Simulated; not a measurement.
## Single-point calculation, with input and output: C₄H₁₂Sn (charge −1)

C₄H₁₂Sn, charge −1, multiplicity 2, set up with UKS B3LYP-D3/def2-SVP.

The geometry comes from this level: PBE0-D4/def2-TZVP.

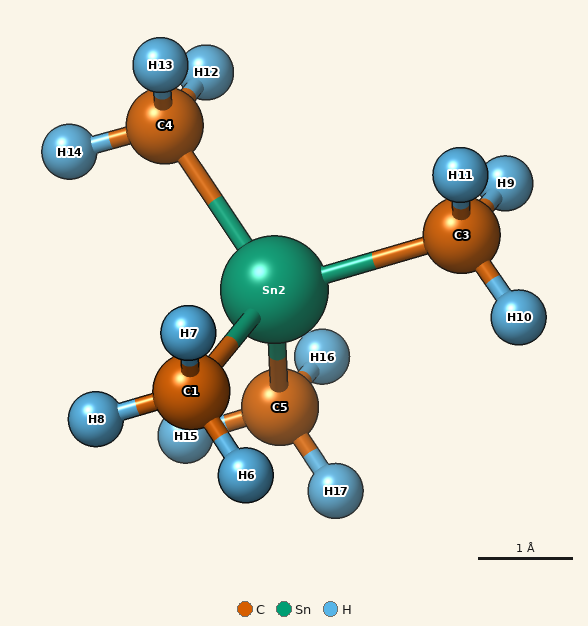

**Figure 1.** The structure as given in the input (ball-and-stick view, seen at a tilt; atoms are numbered from 1 in the order of the input). Sticks mark near contacts.

The input
```yaml
crystal:
  periodic: [false, false, false]
  atoms:
    - {symbol: C, position_ang: [-0.453061, 0.846715, -1.918616]}
    - {symbol: Sn, position_ang: [-0.001111, -0.000038, 0.002351]}
    - {symbol: C, position_ang: [2.083055, 0.281501, 0.436338]}
    - {symbol: C, position_ang: [-0.450954, -2.099710, -0.017171]}
    - {symbol: C, position_ang: [-1.183524, 0.971370, 1.508880]}
    - {symbol: H, position_ang: [-0.235739, 1.915972, -1.923012]}
    - {symbol: H, position_ang: [0.145243, 0.367579, -2.695160]}
    - {symbol: H, position_ang: [-1.508478, 0.705909, -2.157002]}
    - {symbol: H, position_ang: [2.328420, -0.141647, 1.411686]}
    - {symbol: H, position_ang: [2.328544, 1.344596, 0.447345]}
    - {symbol: H, position_ang: [2.698117, -0.209095, -0.319686]}
    - {symbol: H, position_ang: [-0.220854, -2.546491, 0.951332]}
    - {symbol: H, position_ang: [0.138229, -2.607318, -0.782517]}
    - {symbol: H, position_ang: [-1.508996, -2.259456, -0.230690]}
    - {symbol: H, position_ang: [-2.246521, 0.837811, 1.302102]}
    - {symbol: H, position_ang: [-0.965604, 0.551477, 2.492119]}
    - {symbol: H, position_ang: [-0.965866, 2.040323, 1.531802]}
basis:
  gaussian: {orbitals: def2-SVP, point_charges: [{charge: 1.00, position_ang: [6.741, -0.359, -0.698]}]}
total_charge: -1
magnetization: {spin_polarized: true, initial_magnetization: 1}
hamiltonian: {xc: {name: B3LYP-D3}}
scf: {lower_state_search: off}
```

Machine: 2 CPU threads, shared host.

Command:
```bash
dft run in.yaml --threads 2 --pin off --events-out ev --progress --plain --max-ram 32768MiB --backend cpu
```

Output
```
Error: YAML parse error: error: line 25 column 19: hamiltonian.xc: no functional is named "B3LYP-D3"; the names, which are not case-sensitive, are SVWN5, SPW92, PBE, PBE0, PBEsol, revPBE, revPBE0, RPBE, rPW86-PBE, HSE06, wPBEh, LC-wPBE, HISS, HF, BLYP, B3LYP, B3LYP5, BHLYP, CAM-B3LYP, r2SCAN, r2SCANh, r2SCAN0, r2SCAN50, B97, wB97, wB97X, wB97X-V, B97M-V, wB97M-V, B2PLYP, B2GP-PLYP, PBE0-DH, PBE-QIDH
  --> <input>:25:19
   |
23 | total_charge: -1
24 | magnetization: {spin_polarized: true, initial_magnetization: 1}
25 | hamiltonian: {xc: {name: B3LYP-D3}}
   |                   ^ hamiltonian.xc: no functional is named "B3LYP-D3"; the names, which are not case-sensitive, are SVWN5, SPW92, PBE, PBE0, PBEsol, revPBE, revPBE0, RPBE, rPW86-PBE, HSE06, wPBEh, LC-wPBE, HISS, HF, BLYP, B3LYP, B3LYP5, BHLYP, CAM-B3LYP, r2SCAN, r2SCANh, r2SCAN0, r2SCAN50, B97, wB97, wB97X, wB97X-V, B97M-V, wB97M-V, B2PLYP, B2GP-PLYP, PBE0-DH, PBE-QIDH
26 | scf: {lower_state_search: off}
   |
```

Outcome

- outcome: refused by the program

Diagnosis

A setting was made wrong on purpose: method. The program refused the input: “YAML parse error: error: line 25 column 19: hamiltonian.xc: no functional is named "B3LYP-D3" …”

Timing: the run behind this (17 atoms in its input) lasted 0.05 s of wall time on 2 threads of AMD EPYC 7R13. The machine was shared, so the time is rough. The program was a development build.
